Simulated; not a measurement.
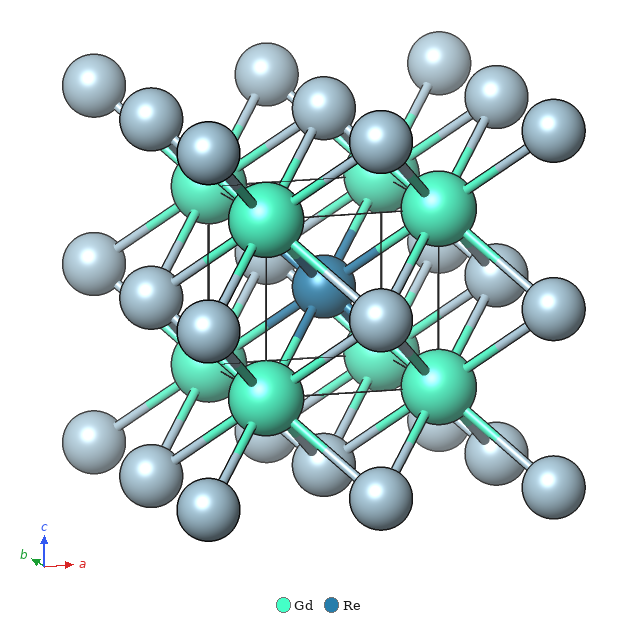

The image is a ball-and-stick drawing of a crystal, viewed slightly off an axis. The edges of the conventional unit cell are marked. Atoms outside the box are added where they are bonded to one inside, in fainter colours.

GdRe, caesium chloride (CsCl, B2) type, space group Pm-3m (No. 221), a = 3.460 Å, b = 3.460 Å, c = 3.460 Å, α = 90.00°, β = 90.00°, γ = 90.00°. It goes back to a structure type filled with these elements by a generator (whether the compound takes this form wasn't checked). Earlier steps of the study, as a rule a relaxation of our own, may have changed the cell and positions, so they can lie some per cent off the listed ones. The program was used for an electronic-structure calculation on it.

This one geometry was computed with an electronic-structure code (DFT, plane waves, PAW) at five levels of theory: PBE with spin-orbit coupling, PBE, PBEsol, r2SCAN and LDA.

Which level gives the highest pressure at this volume, and what does that say about its equilibrium volume?

Highest: PBE with spin-orbit coupling (0.3 GPa), PBE (0.0 GPa) and r2SCAN (0.3 GPa), which points to the largest equilibrium volume. Lowest, with the smallest volume: LDA (-9.6 GPa). Levels within 0.5 GPa of each other can't be told apart.

How does the band gap change with the level of theory?

All levels give a metal.

Collect the results in a table.

| level | cutoff (eV) | k-mesh of the run's cell | gap (eV) | pressure (GPa) | absolute moment (μB/atom) |
| --- | --- | --- | --- | --- | --- |
| PBE with spin-orbit coupling | 420 | 10×10×10 | metal | 0.3 | 3.70 |
| PBE | 420 | 10×10×10 | metal | 0.0 | 3.84 |
| PBEsol | 420 | 10×10×10 | metal | -5.9 | 3.78 |
| r2SCAN | 500 | 10×10×10 | metal | 0.3 | 4.18 |
| LDA | 420 | 10×10×10 | metal | -9.6 | 3.70 |

Gaps are taken on the k-mesh, the band path or extra points of each run.

Wall times with 2 atoms in the input: LDA single point, 3.3 s; PBEsol single point, 3.3 s; PBE single point, 10 s; r2SCAN single point, 22 s; PBE single point with spin-orbit coupling, 75 s. They ran on 2 threads of Arm Neoverse V2. Launch command: `dft run input.yaml --threads 2 --pin off --max-ram 2662MiB --backend cpu --events-out ev --progress --plain --runs-dir out`. The times give a sense of scale, and aren't a controlled comparison. The hosts were shared with other jobs. The program was a development build.
